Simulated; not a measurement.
CHFO2Si: geometry relaxation

- system: CHFO2Si, SMILES O=C[Si](=O)F
- method: RKS BHLYP/def2-SVP

It belongs to a series of runs on one base structure; here: start relaxed.

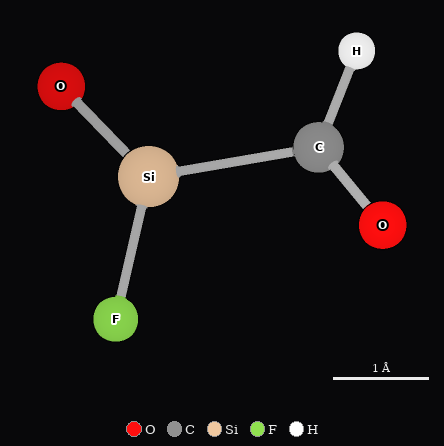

*The structure as given in the input (ball-and-stick view, seen at a tilt).*

Bond lengths as drawn: C–H 1.11 Å, C–O 1.20 Å, C–Si 1.92 Å, F–Si 1.59 Å and O–Si 1.50 Å.

Input file:
```yaml
crystal:
  periodic: [false, false, false]
  atoms:
    - { symbol: O, position_ang: [-0.54753, 1.82798, 0.18782] }
    - { symbol: C, position_ang: [-0.56135, 0.66526, 0.48675] }
    - { symbol: Si, position_ang: [0.47823, -0.69206, -0.38358] }
    - { symbol: O, position_ang: [0.53207, -2.16015, -0.08683] }
    - { symbol: F, position_ang: [1.30356, 0.05042, -1.52106] }
    - { symbol: H, position_ang: [-1.20498, 0.30855, 1.3169] }
basis:
  gaussian: { orbitals: def2-SVP }
hamiltonian:
  xc: bhlyp
relax:
  f_tol: 0.02
  max_steps: 40
scf:
  lower_state_search: "off"
```

Run as:
```bash
dft run input.yaml --threads 1 --pin off --max-ram 2048MiB --backend cpu --events-out ev --progress --plain --runs-dir out
```

What the program printed:
```
Error: YAML parse error: error: line 13 column 7: hamiltonian.xc: unknown variant `bhlyp`, expected one of `lda`, `lda-pw`, `pw92`, `pbe`, `pbesol`, `rpbe`, `revpbe`, `blyp`, `pbe0`, `revpbe0`, `b3lyp`, `b3lyp5`, `hse06`, `wpbeh`, `hiss`, `lc_wpbe`, `cam_b3lyp`, `hf`, `r2scan`, `r2scanh`, `r2scan0`, `r2scan50`
  --> <input>:13:7
   |
11 |   gaussian: { orbitals: def2-SVP }
12 | hamiltonian:
13 |   xc: bhlyp
   |       ^ hamiltonian.xc: unknown variant `bhlyp`, expected one of `lda`, `lda-pw`, `pw92`, `pbe`, `pbesol`, `rpbe`, `revpbe`, `blyp`, `pbe0`, `revpbe0`, `b3lyp`, `b3lyp5`, `hse06`, `wpbeh`, `hiss`, `lc_wpbe`, `cam_b3lyp`, `hf`, `r2scan`, `r2scanh`, `r2scan0`, `r2scan50`
14 | relax:
15 |   f_tol: 0.02
   |
```

Outcome:

- outcome: refused by the program
- hardware: 1 CPU thread, shared host

The program refused the input: “YAML parse error: error: line 13 column 7: hamiltonian.xc: unknown variant `bhlyp`, expected one of `lda`, `lda-pw`, `pw92`, `pbe`, `pbesol`, `rpbe`, `revpbe`, `blyp`, `pbe0`, `revpbe0`, `b3lyp`, `b3lyp5`, `hse06`, `wpbeh`, `hiss`, `lc_wpbe`, `cam_b3lyp`, `hf`, `r2scan`, `r2scanh`, `r2scan0`, `r2scan50` --> …”

Cost: the BHLYP/def2-SVP relaxation behind this (6 atoms in its input) lasted 0.01 s of wall time on one thread (processor not recorded). The program was a development build.
